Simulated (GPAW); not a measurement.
**Excited-state calculation of PH$_{2}$F$_{3}$**

System: PH$_{2}$F$_{3}$, SMILES F[PH2](F)F.
Method: DELTA-SCF (WC)/real-space grid, UKS, scalar-relativistic datasets (GPAW 26.7.0).

The geometry comes from this level: GFN2-xTB.

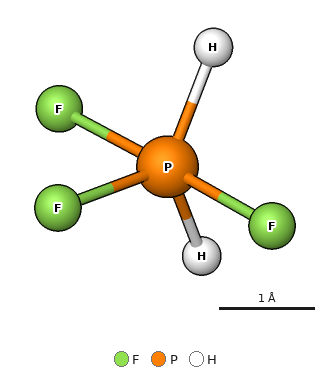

Fig. 1: The structure as given in the input (ball-and-stick view, seen at a tilt).

## The input (run.py)
```python
from ase.io import read
from gpaw import GPAW, setup_paths
from gpaw.atom.configurations import parameters
from gpaw.atom.generator import Generator
from gpaw.directmin.tools import excite
from gpaw.mom import prepare_mom_calculation
from gpaw.utilities.adjust_cell import adjust_cell

# Geometry
mol = read('f3h2p.sdf')
adjust_cell(mol, 4.5, h=0.18)

# No datasets are shipped for this functional: make them
for symbol in ['F', 'H', 'P']:
    Generator(symbol, xcname='WC', scalarrel=True, nofiles=True, txt=None).run(**parameters[symbol])
setup_paths.insert(0, '.')

# DFT calculator
dft = GPAW(mode='fd',
           h=0.18,
           xc='WC',
           spinpol=True,
           nbands=18,
           maxiter=100,
           symmetry='off',
           occupations={'name': 'fixed-uniform'},
           txt='-')
mol.calc = dft
e0 = mol.get_potential_energy()
dft.write('gs.gpw', mode='all')

# Delta-SCF with the maximum overlap method
gaps = {}
for name, spins in [('mixed', (0, 0)), ('triplet', (0, 1))]:
    dft = GPAW('gs.gpw', txt=f'{name}.txt')
    mol = dft.get_atoms()
    f_sn = excite(dft, -1, 0, spin=spins)
    prepare_mom_calculation(dft, mol, f_sn)
    gaps[name] = mol.get_potential_energy() - e0
    print(f'{name:8} {gaps[name]:.3f} eV')
singlet = 2 * gaps['mixed'] - gaps['triplet']
print(f'Spin-purified singlet   {singlet:.3f} eV')
```

## File f3h2p.sdf
```

     RDKit          3D

  6  5  0  0  0  0  0  0  0  0999 V2000
   -1.1082    0.3398   -1.1948 F   0  0  0  0  0  0  0  0  0  0  0  0
    0.0059   -0.0729   -0.0300 P   0  0  0  0  0  5  0  0  0  0  0  0
    1.1191   -0.4350    1.1545 F   0  0  0  0  0  0  0  0  0  0  0  0
   -0.1236    1.3652    0.5675 F   0  0  0  0  0  0  0  0  0  0  0  0
    0.9667   -0.2092   -0.9875 H   0  0  0  0  0  0  0  0  0  0  0  0
   -0.8600   -0.9879    0.4904 H   0  0  0  0  0  0  0  0  0  0  0  0
  2  1  1  0
  3  2  1  0
  4  2  1  0
  5  2  1  0
  6  2  1  0
M  END
$$$$
```

Command:
```bash
python run.py
```

## The program's output
```
__  _  _
 | _ |_)|_||  |
 |__||  | ||/\| - 26.7.0

units:  Angstrom and eV
cores:  1
OpenMP: False

Versions:
  Python: 3.12.14
  ASE:    3.29.0
  Numpy:  2.5.5
  Scipy:  1.18.1
  Libxc:  7.0.0

        _gpaw.cpython-312-aarch64-linux-gnu.so

Input parameters:
  mode=FD(),
  h=0.18,
  maxiter=100,
  nbands=18,
  occupations=Occupations(name='fixed-uniform'),
  spinpol=True,
  symmetry=Symmetry(point_group=False, time_reversal=False),
  xc=XC(name='WC')

Diagonalizing LCAO Hamiltonian
Converting LCAO to fd mode
        .---------------------------.
       /|                           |
      / |                           |
     /  |                           |
    /   |                           |
   /    |                           |
  /     |                           |
 *      |                           |
 |      |                           |
 |      |          F F              |
 |      |                           |
 |      |       H P                 |
 |      |       F    H              |
 |      |                           |
 |      .---------------------------.
 |     /                           /
 |    /                           /
 |   /                           /
 |  /                           /
 | /                           /
 |/                           /
 *---------------------------*

Atoms  # Å, Bohr magnetons
|   | symbol |        x |        y |        z |    initial magnetic moments |
|---|--------|----------|----------|----------|-----------------------------|
| 0 |      F | 4.646350 | 5.911150 | 4.585350 | ( 0.0000,  0.0000,  0.0000) |
| 1 |      P | 5.760450 | 5.498450 | 5.750150 | ( 0.0000,  0.0000,  0.0000) |
| 2 |      F | 6.873650 | 5.136350 | 6.934650 | ( 0.0000,  0.0000,  0.0000) |
| 3 |      F | 5.630950 | 6.936550 | 6.347650 | ( 0.0000,  0.0000,  0.0000) |
| 4 |      H | 6.721250 | 5.362150 | 4.792650 | ( 0.0000,  0.0000,  0.0000) |
| 5 |      H | 4.894550 | 4.583450 | 6.270550 | ( 0.0000,  0.0000,  0.0000) |

Unit cell  # Å
| periodic |         x |         y |         z |   lengths |    angles |
|----------|-----------|-----------|-----------|-----------|-----------|
|       no | 11.520000 |  0.000000 |  0.000000 | 11.520000 | 90.000000 |
|       no |  0.000000 | 11.520000 |  0.000000 | 11.520000 | 90.000000 |
|       no |  0.000000 |  0.000000 | 11.520000 | 11.520000 | 90.000000 |

Number of symmetries: 1
Symmetry operations  # r_c * U_cc + t_c -> r_c
|   | kind |            matrix            |
|---|------|------------------------------|
| 0 |  E   |  1, 0, 0,  0, 1, 0,  0, 0, 1 |

BZ-sampling:
  Number of BZ points: 1
  Number of IBZ points: 1

  Monkhorst-Pack size: [1, 1, 1]
  Monkhorst-Pack shift: [0, 0, 0]

K-points  # in reciprocal-cell coordinates
|   |                                coordinates |     weight |
|---|--------------------------------------------|------------|
| 0 | (  0.00000000,   0.00000000,   0.00000000) | 1.00000000 |

Uniform wave function grid shape: (np.int64(63), np.int64(63), np.int64(63))
Spin-components: 2 (collinear spins)
Bands:           18
Projectors:      26
Spin-degeneracy: 1
Datatype:        float64

  Storage: CPU
  Wave functions: 72_013_536 bytes (72_013_536 per core)

Parallelization:
  kpt:    1
  domain: 1
  band:   1

Density:
  Valence electrons: 28.0
  Components: 2
  Grid points: [64 64 64]
  Charge: 0.0  # |e|

Potential:
  Grid points: [64 64 64]

species:
  F:
    name:    Fluorine
    Z:       9.0
    valence: 7
    core:    2
    charge:  0.0  # [|e|]
    file:    F.WC
    compensation charges:
      type: gauss
      rc: 0.20  # [Å]
      lmax: 2
    cutoffs:
      filter: 1.14  # [Å]
      core: 0.74  # [Å]
    projectors
    | kind |    occ | energy [eV] | rcut [Å] |
    |------|--------|-------------|----------|
    |   2s |  2.000 |     -29.742 |    0.635 |
    |   2p |  5.000 |     -11.086 |    0.635 |
    |    s |        |      -2.530 |    0.635 |
    |    p |        |      16.125 |    0.635 |
    |    d |        |       0.000 |    0.635 |

    Using partial waves for F as LCAO basis

  P:
    name:    Phosphorus
    Z:       15.0
    valence: 5
    core:    10
    charge:  0.0  # [|e|]
    file:    P.WC
    compensation charges:
      type: gauss
      rc: 0.30  # [Å]
      lmax: 2
    cutoffs:
      filter: 1.69  # [Å]
      core: 1.81  # [Å]
    projectors
    | kind |    occ | energy [eV] | rcut [Å] |
    |------|--------|-------------|----------|
    |   3s |  2.000 |     -13.926 |    0.953 |
    |   3p |  3.000 |      -5.478 |    0.953 |
    |    s |        |      13.285 |    0.953 |
    |    p |        |      21.734 |    0.953 |
    |    d |        |       0.000 |    0.953 |

    Using partial waves for P as LCAO basis

  H:
    name:    Hydrogen
    Z:       1.0
    valence: 1
    core:    0
    charge:  0.0  # [|e|]
    file:    H.WC
    compensation charges:
      type: gauss
      rc: 0.15  # [Å]
      lmax: 2
    cutoffs:
      filter: 0.85  # [Å]
      core: 0.53  # [Å]
    projectors
    | kind |    occ | energy [eV] | rcut [Å] |
    |------|--------|-------------|----------|
    |   1s |  1.000 |      -6.369 |    0.476 |
    |    s |        |      20.842 |    0.476 |
    |    p |        |       0.000 |    0.476 |

    Using partial waves for H as LCAO basis

Reference energy: -17451.414502  # eV

eigensolver:
  PPCG
  Converge bands: occupied
  niter=2

density mixing:
  MSR1-Mixer
  Pratt-step length: 0.05
  Maximum mixing coefficient: 0.75
  Old densities: 10
  SVD Regularization: 0.005
  Good broyden scale: 1.0
  Trust region scale: 1.0
  Backstep threshold: 4.0
  History deletion threshold: 6.0
  Fourier metric: weight=20.0, sigma=0.015

occupation numbers:
  Fixed-uniform occupations:
  [[1. 1. 1. 1. 1. 1. 1. 1. 1. 1. 1. 1. 1. 1. 0. 0. 0. 0.]
   [1. 1. 1. 1. 1. 1. 1. 1. 1. 1. 1. 1. 1. 1. 0. 0. 0. 0.]]

FastPoissonSolver using
    Stencil: 6*3+1=19 point O(h^6) finite-difference Laplacian
    FFT axes: []
    FST axes: [np.int64(0), np.int64(1), np.int64(2)]

xc functional:
  name: WC with 2 nearest neighbor stencil
interpolation: tri-quintic # 5. degree polynomial

Initialization done in: 2.334 s

convergence criteria:
- Maximum [total energy] change in last 3 cyles: 0.0005 eV / valence electron
- Maximum integral of absolute [dens]ity change: 0.0001 electrons / valence electron
- Maximum integral of absolute [eigenst]ate change: 4e-08 eV^2 / valence electron
maximum number of iterations: 100

SCF iterations
|iter     |     time |      energy | eigst |  dens |  magmom |
|---------|----------|-------------|-------|-------|---------|
|iter:   1| 00:00:04 |  -29.744877 | +1.14 |       |  +0.0000|
|iter:   2| 00:00:07 |  -29.445088 | -0.08 | -0.90 |  -0.0000|
|iter:   3| 00:00:10 |  -28.001141 | +0.34 | -0.94 |  -0.0000|
|iter:   4| 00:00:12 |  -27.981141 | -0.59 | -1.45 |  -0.0000|
|iter:   5| 00:00:15 |  -27.975162 | -1.42 | -1.83 |  -0.0000|
|iter:   6| 00:00:18 |  -27.976155c| -2.36 | -2.55 |  -0.0000|
|iter:   7| 00:00:21 |  -27.976350c| -3.18 | -2.93 |  +0.0000|
|iter:   8| 00:00:23 |  -27.976353c| -3.96 | -3.41 |  +0.0000|
|iter:   9| 00:00:26 |  -27.976357c| -4.59 | -3.90 |  +0.0000|
|iter:  10| 00:00:29 |  -27.976356c| -5.38 | -4.19c|  -0.0000|
|iter:  11| 00:00:32 |  -27.976356c| -6.31 | -5.00c|  -0.0000|
|iter:  12| 00:00:35 |  -27.976356c| -7.23 | -5.30c|  +0.0000|
|iter:  13| 00:00:37 |  -27.976356c| -7.69c| -5.70c|  -0.0000|

Converged in 13 steps
SCF loop duration: 34.324 s (2.640 s/step)
Energy contributions relative to reference atoms: (reference = -17451.414502)

Energy contributions:
  Kinetic:          29.140003
  Coulomb:         -29.043318
  Zero:              0.522329
  External:          0.000000
  Xc:              -28.595371
  Entropy:           0.000000
  Spinorbit:         0.000000
  ----------------------------
  Free energy:     -27.976356
  Extrapolated:    -27.976356

dipole moment: (0.023348, -0.286450, -0.119314)  # |e|*Ang

Total magnetic moment: (0.000000, 0.000000, -0.000000)

Local magnetic moments
|        x |        y |         z |
|----------|----------|-----------|
| 0.000000 | 0.000000 |  0.000000 |  # F    0
| 0.000000 | 0.000000 |  0.000000 |  # P    1
| 0.000000 | 0.000000 | -0.000000 |  # F    2
| 0.000000 | 0.000000 |  0.000000 |  # F    3
| 0.000000 | 0.000000 | -0.000000 |  # H    4
| 0.000000 | 0.000000 | -0.000000 |  # H    5

Fermi level: -5.264
Eigenvalues  # (at kpt = [0.000, 0.000, 0.000])
| band index |      eig [eV] | occ [0-1] |      eig [eV] | occ [0-1] |
|------------|---------------|-----------|---------------|-----------|
|          0 |       -31.556 |     1.000 |       -31.556 |     1.000 |
|        ... |               |           |               |           |
|          6 |       -13.236 |     1.000 |       -13.236 |     1.000 |
|          7 |       -11.440 |     1.000 |       -11.440 |     1.000 |
|          8 |       -10.906 |     1.000 |       -10.906 |     1.000 |
|          9 |       -10.447 |     1.000 |       -10.447 |     1.000 |
|         10 |       -10.231 |     1.000 |       -10.231 |     1.000 |
|         11 |        -9.379 |     1.000 |        -9.379 |     1.000 |
|         12 |        -9.281 |     1.000 |        -9.281 |     1.000 |
|         13 |        -8.685 |     1.000 |        -8.685 |     1.000 |
|         14 |        -1.843 |     0.000 |        -1.843 |     0.000 |
|         15 |        -0.517 |     0.000 |        -0.517 |     0.000 |
|         16 |         0.413 |     0.000 |         0.413 |     0.000 |
|         17 |         0.440 |     0.000 |         0.440 |     0.000 |

Gap: 6.842 eV
Transition (v -> c):
  (s=0, k=0, n=13, [0.00, 0.00, 0.00]) -> (s=1, k=0, n=14, [0.00, 0.00, 0.00])
No difference between direct/indirect transitions
vacuum-level: 0.000  # V
# Writing to gs.gpw (mode='all')

mixed    7.982 eV
triplet  7.890 eV
Spin-purified singlet   8.074 eV
```

## File mixed.txt
```
Reading from gs.gpw
Read dipole, energy, free_energy, magmom, magmoms, non_collinear_magmom, non_collinear_magmoms
  __  _  _
 | _ |_)|_||  |
 |__||  | ||/\| - 26.7.0

units:  Angstrom and eV
cores:  1
OpenMP: False

Versions:
  Python: 3.12.14
  ASE:    3.29.0
  Numpy:  2.5.5
  Scipy:  1.18.1
  Libxc:  7.0.0

        _gpaw.cpython-312-aarch64-linux-gnu.so

Input parameters:
  mode=FD(),
  h=0.18,
  maxiter=100,
  nbands=18,
  occupations=Occupations(name='fixed-uniform'),
  parallel={},
  spinpol=True,
  symmetry=Symmetry(point_group=False, time_reversal=False),
  xc=XC(name='WC')
Excited-state calculation with Maximum Overlap Method
  Gaussian smearing of holes and excited electrons: off

Initialization done in: 0.000 s

convergence criteria:
- Maximum [total energy] change in last 3 cyles: 0.0005 eV / valence electron
- Maximum integral of absolute [dens]ity change: 0.0001 electrons / valence electron
- Maximum integral of absolute [eigenst]ate change: 4e-08 eV^2 / valence electron
maximum number of iterations: 100

SCF iterations
|iter     |     time |      energy | eigst |  dens |  magmom |
|---------|----------|-------------|-------|-------|---------|
|iter:   1| 00:00:01 |  -20.538878 | -7.88c|       |  -0.0000|
|iter:   2| 00:00:03 |  -20.356552 | -1.59 | -0.90 |  +0.0000|
|iter:   3| 00:00:06 |  -23.141973 | +0.34 | -0.93 |  +0.0000|
|iter:   4| 00:00:09 |  -19.996270 | +0.00 | -0.84 |  +0.0000|
|iter:   5| 00:00:12 |  -20.002910 | -0.94 | -1.16 |  +0.0000|
|iter:   6| 00:00:14 |  -19.988096 | -0.84 | -1.32 |  +0.0000|
|iter:   7| 00:00:17 |  -19.979182 | -1.60 | -1.35 |  +0.0000|
|iter:   8| 00:00:20 |  -19.997613 | -1.43 | -1.51 |  +0.0000|
|iter:   9| 00:00:23 |  -19.995190 | -1.71 | -1.80 |  -0.0000|
|iter:  10| 00:00:26 |  -19.994499c| -2.65 | -2.27 |  -0.0000|
|iter:  11| 00:00:29 |  -19.994363c| -2.96 | -2.65 |  +0.0000|
|iter:  12| 00:00:31 |  -19.994300c| -3.69 | -2.89 |  +0.0000|
|iter:  13| 00:00:34 |  -19.994307c| -4.24 | -3.05 |  +0.0000|
|iter:  14| 00:00:37 |  -19.994311c| -4.68 | -3.14 |  +0.0000|
|iter:  15| 00:00:40 |  -19.994312c| -5.12 | -3.67 |  -0.0000|
|iter:  16| 00:00:43 |  -19.994312c| -5.94 | -4.21c|  -0.0000|
|iter:  17| 00:00:46 |  -19.994312c| -6.43 | -4.53c|  +0.0000|
|iter:  18| 00:00:49 |  -19.994312c| -7.00 | -4.88c|  +0.0000|
|iter:  19| 00:00:51 |  -19.994312c| -7.30 | -4.97c|  +0.0000|
|iter:  20| 00:00:53 |  -19.994312c| -7.59c| -5.48c|  +0.0000|

Converged in 20 steps
SCF loop duration: 53.599 s (2.680 s/step)
Energy contributions relative to reference atoms: (reference = -17451.414502)

Energy contributions:
  Kinetic:          35.230061
  Coulomb:         -30.553744
  Zero:              0.485856
  External:          0.000000
  Xc:              -25.156484
  Entropy:           0.000000
  Spinorbit:         0.000000
  ----------------------------
  Free energy:     -19.994312
  Extrapolated:    -19.994312

dipole moment: (-0.002504, 0.018325, 0.009927)  # |e|*Ang

Total magnetic moment: (0.000000, 0.000000, 0.000000)

Local magnetic moments
|        x |        y |         z |
|----------|----------|-----------|
| 0.000000 | 0.000000 | -0.239372 |  # F    0
| 0.000000 | 0.000000 |  0.220780 |  # P    1
| 0.000000 | 0.000000 | -0.240915 |  # F    2
| 0.000000 | 0.000000 | -0.202421 |  # F    3
| 0.000000 | 0.000000 | -0.003338 |  # H    4
| 0.000000 | 0.000000 | -0.003368 |  # H    5

Fermi level: inf
Eigenvalues  # (at kpt = [0.000, 0.000, 0.000])
| band index |      eig [eV] | occ [0-1] |      eig [eV] | occ [0-1] |
|------------|---------------|-----------|---------------|-----------|
|          0 |       -33.000 |     1.000 |       -33.364 |     1.000 |
|        ... |               |           |               |           |
|         10 |       -11.671 |     1.000 |       -11.916 |     1.000 |
|         11 |       -10.768 |     0.000 |       -11.903 |     1.000 |
|         12 |       -10.334 |     1.000 |       -10.422 |     1.000 |
|         13 |        -9.357 |     1.000 |        -9.356 |     1.000 |
|         14 |        -2.142 |     1.000 |        -1.106 |     0.000 |
|         15 |        -0.626 |     0.000 |        -0.256 |     0.000 |
|         16 |         0.069 |     0.000 |         0.256 |     0.000 |
|         17 |         0.223 |     0.000 |         0.665 |     0.000 |

Could not find a gap
vacuum-level: 0.000  # V
```

## Results in brief

- outcome: converged
- hardware: 1 thread of Arm Neoverse V2, 24 GiB of memory available, shared host
- wall time: 2.5 min
- peak memory: 2 GiB

## Notes

Further notes kept with the run: datasets made with stock radii, not tested.
